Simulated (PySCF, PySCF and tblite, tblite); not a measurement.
# C₆H₁₃BO₂: conformers and averaged spectra

Aim: find the conformers of C₆H₁₃BO₂ (`CCC1=[O+][BH2-]OC[C@H]1C`), weigh them, and average their properties.

Programs: PySCF 2.14.0 with density-fitted response routines of our own, and tblite 0.8.0. All values are computed, except where a source is named. Atoms count from 0 throughout.

## 1. The molecule as given

22 atoms, charge 0, multiplicity 1; geometry from: UFF geometry.

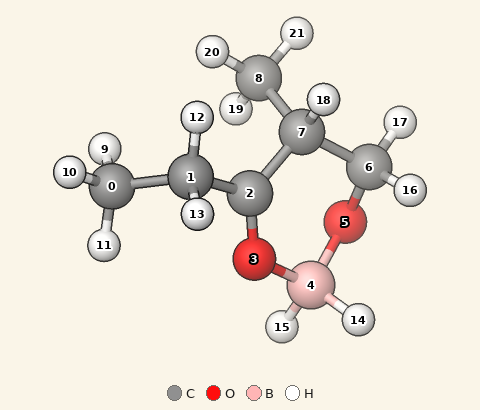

The starting geometry (carbon grey, oxygen red, boron pink, hydrogen white), atoms numbered.

## 2. GFN2-xTB relaxation, conformer 1

What the job is given:

```
{"job": {"xc": "GFN2-xTB", "basis": "xTB", "kind": "relax"}, "charge": 0, "multiplicity": 1}
C      2.405400    -0.319400    -1.208900
C      1.881800     0.210500     0.121700
C      0.411000     0.453400     0.087800
O     -0.025400     1.330300    -0.692200
B     -1.428100     1.724200    -0.807100
O     -2.346200     0.673300    -0.285800
C     -1.912700     0.301600     1.005300
C     -0.524800    -0.370000     0.955200
C     -0.636800    -1.801800     0.393100
H      1.878900    -1.266100    -1.469100
H      3.485000    -0.512000    -1.141500
H      2.215900     0.429300    -2.007400
H      2.126000    -0.533000     0.933600
H      2.412500     1.154000     0.378000
H     -1.606000     2.757500    -0.223100
H     -1.674300     1.915700    -1.952400
H     -1.888100     1.179200     1.702200
H     -2.659100    -0.410500     1.439700
H     -0.123300    -0.425900     1.989900
H     -1.024400    -1.780900    -0.643400
H      0.349200    -2.286600     0.400600
H     -1.327100    -2.403400     1.022900
```

Run with:

```
OMP_NUM_THREADS=1 python ens_run.py task.json out
```

The driver reads the study from task.json and runs its stages one after another.

The program printed:

```text
step      E/eV     max force
  0    -785.64947    1.645
  1    -785.78733    1.040
  2    -785.83573    0.518
  3    -785.85777    0.308
  4    -785.86999    0.221
  5    -785.87669    0.172
  6    -785.88171    0.139
  7    -785.88409    0.111
  8    -785.88560    0.087
  9    -785.88687    0.087
 10    -785.88816    0.098
 11    -785.88913    0.065
 12    -785.88976    0.066
 13    -785.89031    0.057
 14    -785.89107    0.064
 15    -785.89205    0.070
 16    -785.89306    0.070
 17    -785.89393    0.073
 18    -785.89473    0.073
 19    -785.89550    0.076
 20    -785.89620    0.070
 21    -785.89672    0.049
 22    -785.89716    0.043
 23    -785.89763    0.049
 24    -785.89820    0.063
 25    -785.89881    0.072
 26    -785.89938    0.058
 27    -785.89991    0.050
 28    -785.90045    0.050
 29    -785.90108    0.054
 30    -785.90179    0.069
 31    -785.90252    0.066
 32    -785.90318    0.050
 33    -785.90374    0.050
 34    -785.90428    0.065
 35    -785.90489    0.072
 36    -785.90559    0.063
 37    -785.90628    0.064
 38    -785.90686    0.061
 39    -785.90733    0.050
 40    -785.90777    0.058
 41    -785.90820    0.050
 42    -785.90862    0.059
 43    -785.90905    0.052
 44    -785.90957    0.053
 45    -785.91028    0.071
 46    -785.91114    0.079
 47    -785.91194    0.067
 48    -785.91251    0.046
 49    -785.91291    0.039
 50    -785.91291    0.039
 51    -785.91308    0.034
 52    -785.91345    0.026
 53    -785.91357    0.028
 54    -785.91385    0.034
 55    -785.91402    0.037
 56    -785.91426    0.031
 57    -785.91449    0.039
 58    -785.91473    0.048
 59    -785.91496    0.040
 60    -785.91524    0.042
 61    -785.91555    0.047
 62    -785.91586    0.045
 63    -785.91614    0.037
 64    -785.91638    0.033
 65    -785.91657    0.028
 66    -785.91673    0.025
 67    -785.91686    0.031
 68    -785.91697    0.024
 69    -785.91708    0.022
 70    -785.91718    0.022
 71    -785.91729    0.024
 72    -785.91744    0.032
 73    -785.91763    0.034
 74    -785.91781    0.027
 75    -785.91794    0.026
 76    -785.91806    0.029
 77    -785.91820    0.031
 78    -785.91837    0.026
 79    -785.91852    0.026
 80    -785.91863    0.022
 81    -785.91873    0.021
 82    -785.91883    0.020
 83    -785.91892    0.019
 84    -785.91900    0.021
 85    -785.91906    0.021
 86    -785.91913    0.019
 87    -785.91920    0.024
 88    -785.91928    0.023
 89    -785.91937    0.021
 90    -785.91946    0.025
 91    -785.91955    0.023
 92    -785.91967    0.028
 93    -785.91980    0.031
 94    -785.91996    0.027
 95    -785.92012    0.032
 96    -785.92026    0.027
 97    -785.92038    0.024
 98    -785.92052    0.024
 99    -785.92069    0.033
100    -785.92090    0.032
101    -785.92111    0.030
102    -785.92132    0.032
103    -785.92156    0.032
104    -785.92189    0.046
105    -785.92228    0.050
106    -785.92262    0.039
107    -785.92285    0.027
108    -785.92302    0.027
109    -785.92314    0.028
110    -785.92323    0.020
111    -785.92329    0.019
112    -785.92333    0.014
113    -785.92338    0.014
114    -785.92342    0.011
115    -785.92345    0.011
116    -785.92348    0.013
117    -785.92352    0.015
118    -785.92356    0.019
119    -785.92363    0.018
120    -785.92370    0.020
121    -785.92378    0.020
122    -785.92388    0.025
123    -785.92402    0.032
124    -785.92420    0.028
125    -785.92440    0.035
126    -785.92462    0.034
127    -785.92483    0.035
128    -785.92504    0.034
129    -785.92526    0.034
130    -785.92549    0.049
131    -785.92575    0.048
132    -785.92607    0.039
133    -785.92649    0.042
134    -785.92696    0.064
135    -785.92794    0.084
136    -785.92883    0.155
137    -785.93054    0.140
138    -785.93225    0.125
139    -785.93420    0.067
140    -785.93509    0.132
141    -785.93639    0.106
142    -785.93790    0.093
143    -785.93872    0.083
144    -785.93975    0.073
145    -785.94035    0.056
146    -785.94079    0.069
147    -785.94129    0.055
148    -785.94166    0.051
149    -785.94202    0.038
150    -785.94239    0.037
151    -785.94276    0.044
152    -785.94331    0.067
153    -785.94410    0.077
154    -785.94509    0.066
155    -785.94591    0.083
156    -785.94570    0.141
157    -785.94709    0.071
158    -785.94766    0.055
159    -785.94870    0.051
160    -785.94940    0.055
161    -785.95016    0.046
162    -785.95073    0.047
163    -785.95074    0.095
164    -785.95126    0.038
165    -785.95146    0.029
166    -785.95178    0.023
167    -785.95197    0.023
168    -785.95211    0.025
169    -785.95228    0.028
170    -785.95248    0.031
171    -785.95267    0.028
172    -785.95289    0.038
173    -785.95311    0.032
174    -785.95332    0.039
175    -785.95352    0.037
176    -785.95377    0.034
177    -785.95400    0.034
178    -785.95421    0.026
179    -785.95439    0.027
180    -785.95457    0.022
181    -785.95472    0.022
182    -785.95482    0.028
183    -785.95490    0.021
184    -785.95497    0.017
185    -785.95505    0.014
186    -785.95509    0.013
187    -785.95513    0.014
188    -785.95517    0.014
189    -785.95522    0.016
190    -785.95527    0.015
191    -785.95534    0.017
192    -785.95539    0.016
193    -785.95543    0.014
194    -785.95548    0.014
195    -785.95551    0.011
196    -785.95554    0.010
197    -785.95556    0.010
198    -785.95558    0.008
199    -785.95560    0.009
200    -785.95561    0.009
201    -785.95562    0.008
202    -785.95563    0.006
203    -785.95564    0.005
204    -785.95565    0.004
205    -785.95565    0.004
```

Wall time 1.3 s (1 thread of Arm Neoverse V2, shared host).

The energy fell by 0.306 eV, and the atoms moved 0.71 Å (root mean square).

**GFN2-xTB relaxation, conformer 2**

What the job is given:

```
{"job": {"xc": "GFN2-xTB", "basis": "xTB", "kind": "relax"}, "charge": 0, "multiplicity": 1}
C      2.751700     0.568300     0.437100
C      1.776500    -0.108000    -0.538100
C      0.361700     0.222000    -0.188500
O     -0.019600     1.403600    -0.316500
B     -1.352900     1.900700     0.037600
O     -2.358300     0.797100     0.078000
C     -1.847900    -0.248100     0.876400
C     -0.597200    -0.873200     0.234700
C     -0.989900    -1.734000    -0.982000
H      3.783100     0.292300     0.186300
H      2.530900     0.246500     1.478700
H      2.639400     1.672300     0.370300
H      1.995800     0.218700    -1.556300
H      1.949900    -1.211000    -0.477600
H     -1.312400     2.464000     1.089100
H     -1.688200     2.699200    -0.778400
H     -1.610800     0.106500     1.915200
H     -2.641700    -1.027400     0.997200
H     -0.104400    -1.527500     0.985600
H     -0.090600    -2.202700    -1.424300
H     -1.691800    -2.534900    -0.669500
H     -1.493600    -1.105100    -1.755900
```

The program printed:

```text
step      E/eV     max force
  0    -785.65623    1.634
  1    -785.78877    1.016
  2    -785.84015    0.482
  3    -785.85912    0.311
  4    -785.87100    0.226
  5    -785.87827    0.175
  6    -785.88307    0.142
  7    -785.88584    0.115
  8    -785.88758    0.092
  9    -785.88899    0.085
 10    -785.89029    0.089
 11    -785.89129    0.062
 12    -785.89194    0.064
 13    -785.89250    0.059
 14    -785.89325    0.059
 15    -785.89423    0.072
 16    -785.89523    0.069
 17    -785.89611    0.076
 18    -785.89699    0.079
 19    -785.89802    0.088
 20    -785.89908    0.087
 21    -785.89994    0.067
 22    -785.90058    0.057
 23    -785.90121    0.062
 24    -785.90198    0.066
 25    -785.90277    0.083
 26    -785.90346    0.074
 27    -785.90407    0.059
 28    -785.90473    0.059
 29    -785.90560    0.073
 30    -785.90668    0.079
 31    -785.90788    0.086
 32    -785.90901    0.075
 33    -785.91003    0.066
 34    -785.91097    0.074
 35    -785.91200    0.087
 36    -785.91323    0.088
 37    -785.91451    0.081
 38    -785.91551    0.070
 39    -785.91614    0.059
 40    -785.91660    0.059
 41    -785.91707    0.055
 42    -785.91754    0.058
 43    -785.91798    0.062
 44    -785.91840    0.054
 45    -785.91889    0.051
 46    -785.91955    0.059
 47    -785.92040    0.069
 48    -785.92083    0.052
 49    -785.92123    0.046
 50    -785.92153    0.034
 51    -785.92153    0.034
 52    -785.92166    0.030
 53    -785.92188    0.026
 54    -785.92197    0.024
 55    -785.92216    0.027
 56    -785.92227    0.028
 57    -785.92239    0.031
 58    -785.92251    0.031
 59    -785.92266    0.027
 60    -785.92283    0.029
 61    -785.92304    0.037
 62    -785.92330    0.047
 63    -785.92362    0.046
 64    -785.92399    0.042
 65    -785.92436    0.037
 66    -785.92465    0.032
 67    -785.92486    0.030
 68    -785.92503    0.032
 69    -785.92522    0.028
 70    -785.92542    0.031
 71    -785.92559    0.033
 72    -785.92575    0.029
 73    -785.92591    0.029
 74    -785.92610    0.030
 75    -785.92632    0.041
 76    -785.92653    0.041
 77    -785.92673    0.035
 78    -785.92693    0.042
 79    -785.92717    0.042
 80    -785.92740    0.040
 81    -785.92758    0.038
 82    -785.92771    0.028
 83    -785.92780    0.023
 84    -785.92789    0.023
 85    -785.92798    0.023
 86    -785.92807    0.022
 87    -785.92817    0.018
 88    -785.92826    0.023
 89    -785.92837    0.028
 90    -785.92853    0.039
 91    -785.92872    0.047
 92    -785.92893    0.040
 93    -785.92914    0.035
 94    -785.92938    0.055
 95    -785.92971    0.065
 96    -785.93017    0.062
 97    -785.93065    0.057
 98    -785.93104    0.046
 99    -785.93139    0.064
100    -785.93179    0.080
101    -785.93227    0.083
102    -785.93278    0.060
103    -785.93333    0.050
104    -785.93395    0.078
105    -785.93472    0.099
106    -785.93584    0.108
107    -785.93709    0.109
108    -785.93757    0.110
109    -785.93925    0.104
110    -785.94027    0.095
111    -785.94170    0.061
112    -785.94247    0.056
113    -785.94300    0.045
114    -785.94337    0.042
115    -785.94360    0.034
116    -785.94380    0.031
117    -785.94399    0.028
118    -785.94417    0.033
119    -785.94434    0.029
120    -785.94450    0.026
121    -785.94465    0.033
122    -785.94477    0.025
123    -785.94490    0.024
124    -785.94503    0.033
125    -785.94519    0.029
126    -785.94534    0.031
127    -785.94546    0.023
128    -785.94555    0.018
129    -785.94564    0.020
130    -785.94572    0.022
131    -785.94582    0.023
132    -785.94592    0.024
133    -785.94603    0.025
134    -785.94617    0.036
135    -785.94637    0.043
136    -785.94664    0.036
137    -785.94698    0.036
138    -785.94731    0.038
139    -785.94760    0.037
140    -785.94789    0.044
141    -785.94817    0.039
142    -785.94849    0.044
143    -785.94884    0.035
144    -785.94919    0.029
145    -785.94932    0.026
146    -785.94954    0.027
147    -785.94969    0.027
148    -785.94981    0.024
149    -785.94988    0.028
150    -785.94997    0.020
151    -785.95006    0.020
152    -785.95015    0.023
153    -785.95024    0.023
154    -785.95032    0.022
155    -785.95040    0.018
156    -785.95046    0.014
157    -785.95050    0.010
158    -785.95052    0.010
159    -785.95054    0.007
160    -785.95055    0.008
161    -785.95057    0.008
162    -785.95058    0.008
163    -785.95059    0.007
164    -785.95060    0.005
165    -785.95061    0.005
166    -785.95062    0.006
167    -785.95062    0.007
168    -785.95063    0.006
169    -785.95064    0.005
170    -785.95064    0.005
171    -785.95065    0.005
172    -785.95065    0.003
```

Run time: 1 s. Hardware: 1 thread of Arm Neoverse V2, shared host.

Gain 0.294 eV; displacement 0.45 Å root mean square.

(Part 1 of 4 ends here.)
